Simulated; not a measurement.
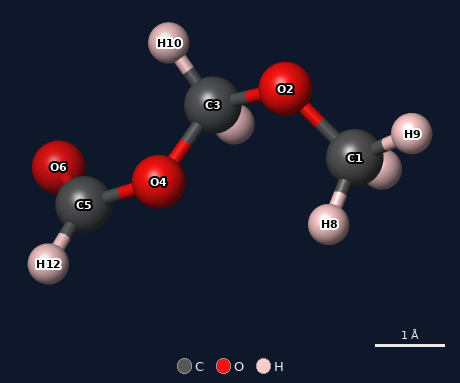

This is the input geometry for a relaxation of C3H6O3. The picture is a ball-and-stick view, seen at a tilt.

The start comes from PBE-D4/def2-SVP.

Theory: RKS PBE0-D4/def2-TZVP.

Input file:
```yaml
crystal:
  periodic: [false, false, false]
  atoms:
    - {symbol: C, position_ang: [-0.423516, -1.721421, 0.819779]}
    - {symbol: O, position_ang: [-0.125481, -0.441937, 1.360503]}
    - {symbol: C, position_ang: [0.467773, 0.420633, 0.476187]}
    - {symbol: O, position_ang: [-0.516416, 0.824586, -0.526465]}
    - {symbol: C, position_ang: [-0.075750, 1.693805, -1.452586]}
    - {symbol: O, position_ang: [1.044368, 2.152817, -1.513725]}
    - {symbol: H, position_ang: [0.488330, -2.205853, 0.397752]}
    - {symbol: H, position_ang: [-1.193942, -1.659318, 0.020816]}
    - {symbol: H, position_ang: [-0.810311, -2.343772, 1.648462]}
    - {symbol: H, position_ang: [0.799870, 1.321264, 1.030850]}
    - {symbol: H, position_ang: [1.336006, -0.025312, -0.067730]}
    - {symbol: H, position_ang: [-0.913931, 1.929308, -2.160042]}
basis:
  gaussian: {orbitals: def2-TZVP}
hamiltonian: {xc: pbe0, dispersion: d4}
relax: {f_tol: 0.005, max_steps: 150}
```

Question: Predict the outcome.

Answer: The atom that moves furthest after the best rigid fit is H7 (0.045 Å). By element the largest moves are H 0.045 Å, O 0.038 Å, C 0.026 Å. Among the contacts that change: C3–O4 1.462 → 1.443 Å, C1–H7 1.115 → 1.097 Å, C1–H8 1.112 → 1.094 Å, O4–C5 1.344 → 1.328 Å. After 7 accepted moves (8 points after the start) the energy has fallen by 1.48 kcal/mol. The largest force component goes from 1.3 to 0.0023 eV/Å. The line search rejected the trial step at point 4 of the run, counted from 0. The run took roughly 2.2 core-minutes on a shared host.

Final geometry:

```xyz
12

C    -0.4195   -1.7072    0.8066
O    -0.1346   -0.4346    1.3490
C     0.4618    0.4228    0.4717
O    -0.5129    0.8254   -0.5137
C    -0.0748    1.6725   -1.4375
O     1.0353    2.1159   -1.5079
H     0.4854   -2.1624    0.3849
H    -1.1868   -1.6471    0.0296
H    -0.7838   -2.3259    1.6252
H     0.7906    1.3049    1.0213
H     1.3074   -0.0311   -0.0604
H    -0.8913    1.9115   -2.1351
```
